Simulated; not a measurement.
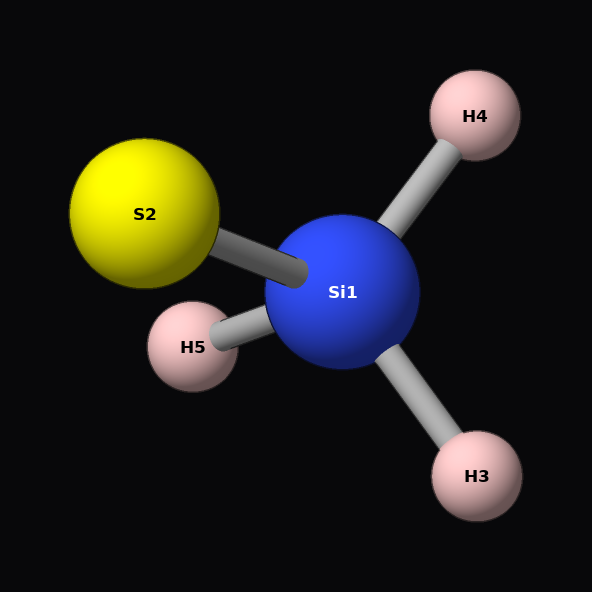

The questions are on Mulliken charges. State: neutral, doublet. The computed structure is the end point of a PBE-D4/def2-SVP optimisation. No frequency run is at hand to confirm it as a minimum. Level of theory: UKS PBE-D4/def2-SVP.

Q: Which atom carries the highest charge (most positive or least negative)?

A: Si1 (0.26 e).

Q: And the lowest?

A: S2 (−0.17 e).

Give the Mulliken charges atom by atom.

```
atom  value (e)
 Si1       0.26
  S2      −0.17
  H3      −0.04
  H4      −0.04
  H5      −0.02
```

Mulliken values depend strongly on the basis set and can even reverse the polarity of a bond.

The run behind this (5 atoms in its input) needed 31 s (wall time) on 2 threads of AMD EPYC 7R13. The host was shared, so the time is rough. The program was a development build.
